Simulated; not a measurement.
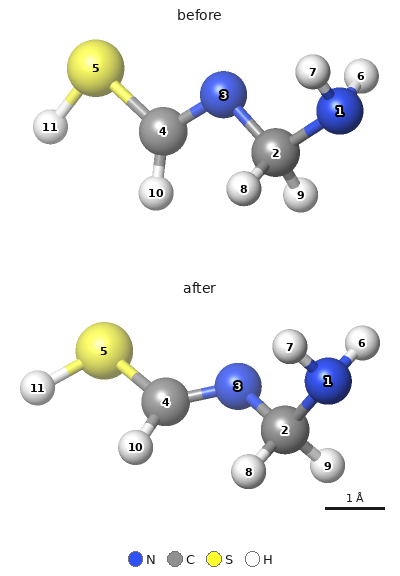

The structure of C2H6N2S (coarse preliminary run) before (top) and after (bottom) a relaxation, at one scale.

Style: ball-and-stick. Shown at a tilt.

The start comes from a force field.

Computed with an electronic-structure code, RKS PBE-D4/def2-SVP.

Input file:
```yaml
crystal:
  periodic: [false, false, false]
  atoms:
    - {symbol: N, position_ang: [0.117800, -2.099100, 0.818000]}
    - {symbol: C, position_ang: [0.410500, -0.661100, 0.684000]}
    - {symbol: N, position_ang: [-0.423500, -0.103900, -0.397400]}
    - {symbol: C, position_ang: [-0.089800, 1.153900, -0.584000]}
    - {symbol: S, position_ang: [-1.047500, 1.968200, -1.852900]}
    - {symbol: H, position_ang: [-0.941100, -2.074300, 0.937900]}
    - {symbol: H, position_ang: [0.230900, -2.462600, -0.113300]}
    - {symbol: H, position_ang: [1.522600, -0.553000, 0.457700]}
    - {symbol: H, position_ang: [0.217100, -0.137200, 1.679200]}
    - {symbol: H, position_ang: [0.568700, 1.733100, 0.026000]}
    - {symbol: H, position_ang: [-0.500400, 3.179000, -1.634500]}
basis:
  gaussian: {orbitals: def2-SVP}
hamiltonian: {xc: pbe, dispersion: d4}
relax: {f_tol: 0.03, max_steps: 200}
```

Launched with:
```bash
dft run in.yaml --threads 4 --pin off --events-out ev --progress --plain --max-ram 10444MiB
```

Q: Summarise the run.

A: H10 moves most after the best rigid fit: 0.78 Å. Largest moves by element: H 0.78 Å, N 0.65 Å, S 0.44 Å, C 0.25 Å. Near-neighbour distances that change, for instance: C4–H10 1.068 → 1.120 Å, N3–C4 1.315 → 1.273 Å, N1–H6 1.066 → 1.029 Å, C2–H9 1.141 → 1.113 Å. Bond angles that change, for instance: C2–N3–C4 108.8° → 118.0°, C2–N1–H6 100.7° → 109.1°, N3–C4–S5 113.6° → 120.9°. Among other motions, groups turn about C2–N3 by about 50°. After 15 accepted moves (18 points after the start) the energy has fallen by 10.5 kcal/mol. The largest force component goes from 3.2 to 0.017 eV/Å. The line search rejected the trial steps at points 8, 12, 17 of the run, counted from 0. Cost: 17 s on 4 threads of Arm Neoverse V2, with other jobs on the host.
